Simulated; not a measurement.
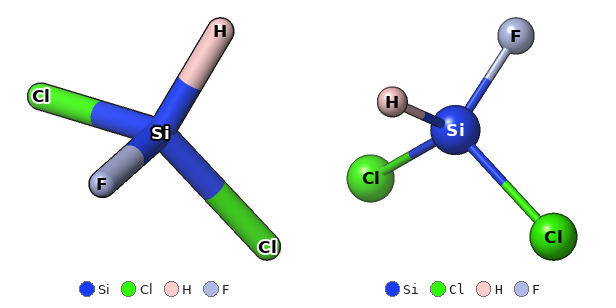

Simulated data, not a measurement (program: the program).

Both panels show the same species.

What does the picture show?

Formula Cl2FHSi. The point group is Cs. Coordination: 1 Si tetrahedral.

Time and hardware: the PBE0-D4/def2-TZVP relaxation behind this (5 atoms in its input) needed 11 s on 4 threads of Intel Xeon at 2.7 GHz. The host was shared, so the time is rough. The program was a development build.
